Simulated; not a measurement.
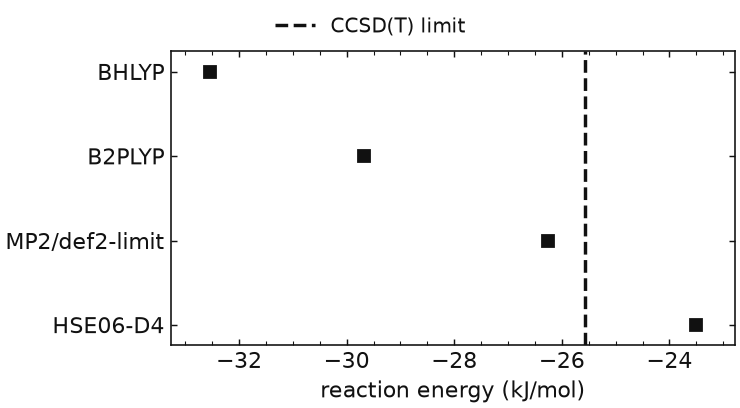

Electronic reaction energy of CH₈GaNSi (C[SiH](N)[GaH2]) + GeH₃F ([F][GeH3]) → GaGeH₄F ([F][GeH2][GaH2]) + CH₇NSi (C[SiH2]N) (SMILES in brackets) at several levels (functionals in def2-TZVPP unless a basis is named), isolated molecules at PBE0-D4 triple-zeta geometries, minima by their frequencies, no zero-point or thermal terms. The line is frozen-core CCSD(T) at the basis limit (MP2 extrapolated from triple and quadruple zeta, plus CCSD(T) less MP2 in a smaller set). B2PLYP holds a correlation term that converges slowly with the basis, so part of the distance to the limit is basis error. No dispersion term is added to BHLYP and B2PLYP.

### What range do the values span, the line included?

From −32.5 kJ/mol (BHLYP) to −23.5 kJ/mol (HSE06-D4).

### Give the values.

```
         level  kJ/mol  less CCSD(T) limit
         BHLYP   −32.5                −7.0
        B2PLYP   −29.7                −4.1
MP2/def2-limit   −26.3                −0.7
      HSE06-D4   −23.5                 2.1
 CCSD(T) limit   −25.6                 0.0
```

Note: no scalar relativity up to krypton; outer-core shells are correlated without core-valence functions, which makes the correlated values less sure.
